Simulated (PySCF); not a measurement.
## Core-level calculation of SiPH5

The run: core-level calculation of SiPH5, SMILES [SiH3]P. Method and program: delta-SCF UKS SCAN, pcX-2 on the ionised atom, pcseg-1 elsewhere, spin-free X2C (PySCF 2.14.0).

Figures and captions count atoms from 1; the log counts them from 0 in places.

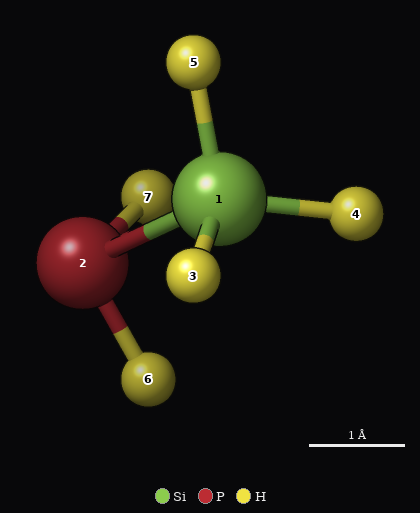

The structure (ball-and-stick view, seen at an oblique angle; atoms are numbered from 1 in the order of the input). Bond lengths as drawn: H–P 1.43 Å, H–Si 1.49 Å and P–Si 2.27 Å.

Input file
```
{"job": {"kind": "xps"}, "charge": 0, "multiplicity": 1}
Si    -0.726544     0.056036     0.012094
P      1.442863     0.197104    -0.626503
H     -1.450042    -0.781434    -0.991160
H     -0.920881    -0.538538     1.369781
H     -1.301951     1.434511     0.000189
H      1.744471    -1.142362    -0.230278
H      1.869614     0.755700     0.617990
```

The first line tells a small driver script what to run in PySCF; the rest is the geometry in Å.

Machine: 1 CPU thread, shared host.

Launched with:
```bash
OMP_NUM_THREADS=1 python <driver script> task.json out
```

The program's output
```
ground state, core basis on atom 0 (Si), 103 functions
  cycle   1  E = -635.21436215  |g| = 1.72e-01
  cycle   2  E = -635.21394917  |g| = 1.68e-01
  cycle   3  E = -635.22378156  |g| = 3.08e-02
  cycle   4  E = -635.22415470  |g| = 7.59e-03
  cycle   5  E = -635.22418072  |g| = 2.51e-03
  cycle   6  E = -635.22418233  |g| = 3.67e-04
  E(ground) = -635.23398285 Eh
hole in Si 1s of atom 0
  cycle   1  E = -566.28999646  |g| = 4.35e+00
  cycle   2  E = -566.37666673  |g| = 2.12e+00
  cycle   3  E = -566.93409448  |g| = 7.57e-01
  cycle   4  E = -567.27764720  |g| = 3.03e-01
  cycle   5  E = -567.34984445  |g| = 6.01e-02
  cycle   6  E = -567.35197243  |g| = 2.80e-02
  cycle   7  E = -567.35256412  |g| = 7.97e-03
  cycle   8  E = -567.35260593  |g| = 1.85e-03
  cycle   9  E = -567.35260890  |g| = 2.25e-04
  E(ion) = -567.37048785 Eh   <S^2> = 0.7526   hole on atom = 1.000   binding energy = 1846.660 eV
hole in Si 2p of atom 0
  cycle   1  E = -630.94804348  |g| = 1.23e+00
  cycle   2  E = -630.76588054  |g| = 1.11e+00
  cycle   3  E = -631.21562518  |g| = 2.69e-01
  cycle   4  E = -631.26856783  |g| = 9.19e-02
  cycle   5  E = -631.27516005  |g| = 2.12e-02
  cycle   6  E = -631.27547246  |g| = 7.37e-03
  cycle   7  E = -631.27551185  |g| = 1.75e-03
  cycle   8  E = -631.27551276  |g| = 2.44e-04
  E(ion) = -631.29700169 Eh   <S^2> = 0.7529   hole on atom = 1.002   binding energy = 107.131 eV
  2p3/2 = 106.912 eV   2p1/2 = 107.535 eV
ground state, core basis on atom 1 (P), 103 functions
  cycle   1  E = -635.24437305  |g| = 3.40e-01
  cycle   2  E = -635.24419087  |g| = 4.28e-02
  cycle   3  E = -635.24378248  |g| = 5.67e-02
  cycle   4  E = -635.24487704  |g| = 3.36e-03
  cycle   5  E = -635.24487923  |g| = 5.27e-04
  cycle   6  E = -635.24487908  |g| = 1.12e-04
  E(ground) = -635.26644193 Eh
hole in P 1s of atom 1
  cycle   1  E = -555.08417361  |g| = 4.72e+00
  cycle   2  E = -555.39595940  |g| = 2.09e+00
  cycle   3  E = -555.90151392  |g| = 7.42e-01
  cycle   4  E = -556.18612521  |g| = 2.69e-01
  cycle   5  E = -556.23107004  |g| = 4.38e-02
  cycle   6  E = -556.23181824  |g| = 1.77e-02
  cycle   7  E = -556.23198487  |g| = 3.96e-03
  cycle   8  E = -556.23199399  |g| = 1.62e-03
  cycle   9  E = -556.23199637  |g| = 2.27e-04
  E(ion) = -556.25420737 Eh   <S^2> = 0.7520   hole on atom = 1.000   binding energy = 2150.032 eV
hole in P 2p of atom 1
  cycle   1  E = -629.82191962  |g| = 1.38e+00
  cycle   2  E = -629.76959527  |g| = 1.13e+00
  cycle   3  E = -630.17826363  |g| = 2.13e-01
  cycle   4  E = -630.20549884  |g| = 7.75e-02
  cycle   5  E = -630.20919034  |g| = 2.01e-02
  cycle   6  E = -630.20938322  |g| = 6.87e-03
  cycle   7  E = -630.20941434  |g| = 1.22e-03
  cycle   8  E = -630.20941690  |g| = 8.81e-04
  cycle   9  E = -630.20941704  |g| = 2.75e-04
  E(ion) = -630.24183767 Eh   <S^2> = 0.7536   hole on atom = 1.002   binding energy = 136.726 eV
  2p3/2 = 136.494 eV   2p1/2 = 137.385 eV
```

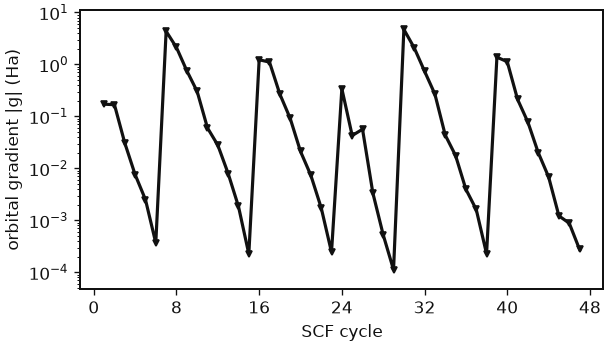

Convergence of the self-consistent field: orbital gradient |g| against the SCF cycle. All cycles printed in the log are drawn one after another.

Key numbers

- outcome: converged
- wall time: 8.2 s
- peak memory: 0.33 GiB

Hardware used: one thread of Arm Neoverse V1. The machine was shared with other jobs.
